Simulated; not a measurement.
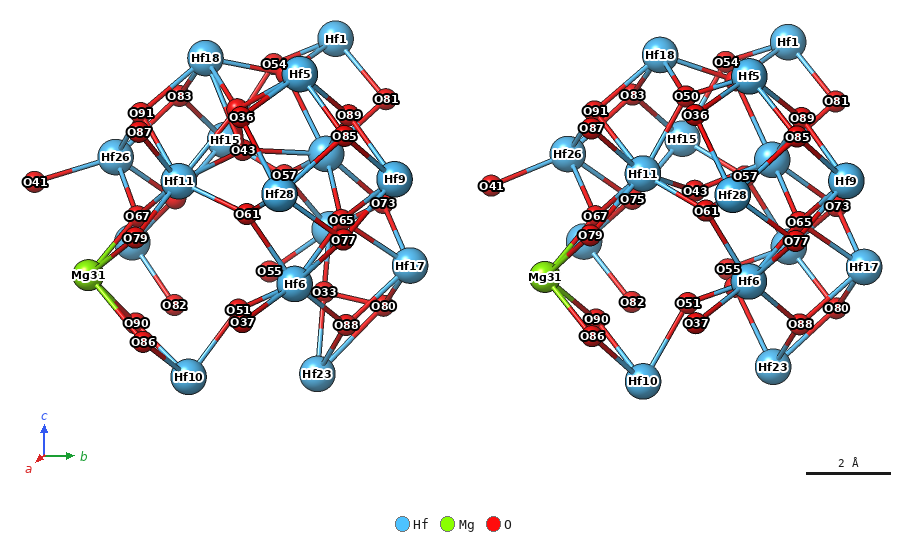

Two geometries of a defect cell of composition Hf$_{30}$MgO$_{64}$, drawn at one scale. One is the start of a relaxation, the other its converged end. A ball-and-stick model of the atoms within 5.0 Å of the atom that moves most (axes of the cell of the calculation (origin shifted)), seen slightly off an axis.

The calculation used DFT, PBEsol, PAW, plane waves. Set-up: plane-wave cutoff 420 eV; k-point mesh 1 × 1 × 1; mesh shifted by (0.25, 0.25, 0.25); no spin polarisation; atoms relaxed in a fixed cell; force threshold 0.03 eV/Å; at most 80 steps.

### Which one is relaxed?

The left one is the relaxed one. The energy falls by 3.923 eV per cell of the calculation in 23 geometry steps. Largest force component: 1.9 eV/Å at the start, 0.023 eV/Å at the end. The largest moves, 1.06 Å, are those of O atoms. By element the largest moves are O 1.06 Å, Hf 0.57 Å, Mg 0.11 Å. The cell doesn't change. Among the contacts that change: O–O 2.797 → 1.471 Å, O–O 2.510 → 1.468 Å, Hf–O 3.375 → 2.465 Å, Hf–Hf 3.400 → 4.123 Å. New bonds form, among them: Hf–O (3.38 → 2.47 Å). Among the angles between lasting bonds that change: Hf–O–Hf 105.1° → 157.4°, Hf–O–Hf 128.6° → 151.8°, Hf–O–Hf 126.5° → 106.0°. The run took 34 s on 1 × NVIDIA GB200 with 8 threads of Arm Neoverse-V2, peak memory 2 GiB.
